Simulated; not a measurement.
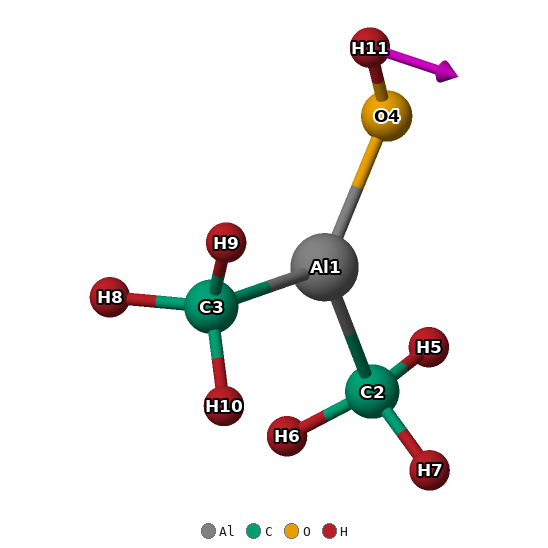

The arrows show one normal mode. Harmonic vibrations computed with RKS PBE0-D4/def2-TZVP at a stationary point of the same level.

> What kind of motion is it?

A torsion or out-of-plane motion in which bond lengths and bond angles hardly change.

> Estimate its harmonic wavenumber.

388 cm⁻¹; it is mode 6 of 27 counted from the lowest.

Timing: the PBE0-D4/def2-TZVP vibrational analysis behind this took 36 s of wall time on one NVIDIA H100 GPU, with 4 threads of AMD EPYC 7R13. Shared host and GPU; development build.
